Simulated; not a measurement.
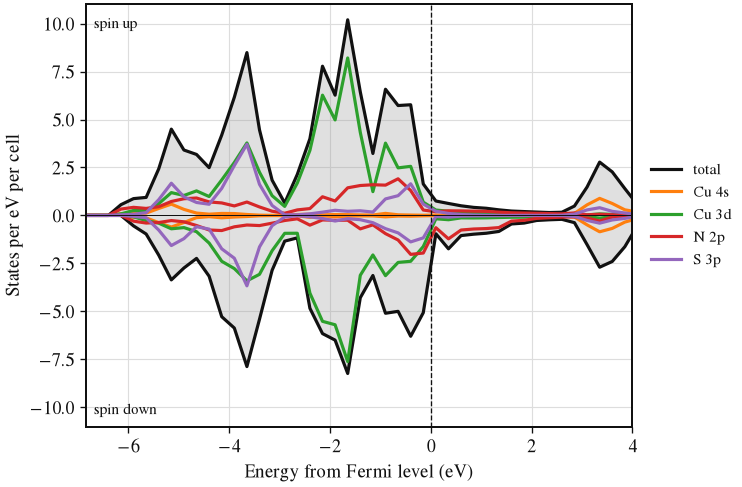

Density of states. Energies are counted from the Fermi level. The partial curves are projected on Löwdin-orthogonalised atomic shells. Spin-down states are drawn negative.

Structure: Sr$_{2}$Cu$_{3}$S$_{2}$N$_{2}$, space group P1 (No. 1), 9 atoms in the cell, a cell with substituted atoms; a = 3.97 Å, b = 3.90 Å, c = 9.59 Å, α = 77.16°, β = 77.94°, γ = 90.60°.

Level of theory: DFT with r2SCAN, PAW plane waves, spin-polarised, 5×5×2 k mesh, 500 eV cutoff, Methfessel-Paxton smearing of 0.18 eV.

Question: Metal or insulator, and how many states lie at the Fermi level?

Answer: It is a metal. The density of states at the Fermi level isn't well fixed here: it changes fast, and within 0.3 eV it runs from 1.7 to 9.9 per eV and cell.

Question: What do the unequal spin channels mean for the moment?

Answer: The two spin channels differ: the cell has a net moment of 1.2 μB, with spin up in the majority.

Question: Where is the centre of the Cu 3d band?

Answer: Over the range shown, the centre of the Cu 3d weight lies 2.2 eV below the Fermi level, and the shell is essentially full. The centres of the two spins are 0.0 eV apart (the exchange splitting).

The structure was built from a prototype or by substitution, so it need not be a known phase. The atoms aren't at rest in this cell (largest force 2.4 eV/Å), so the relaxed material can differ.

Timing: the run behind this (9 atoms in its input) took 2.8 min on 2 threads (processor not recorded). The program was a development build.
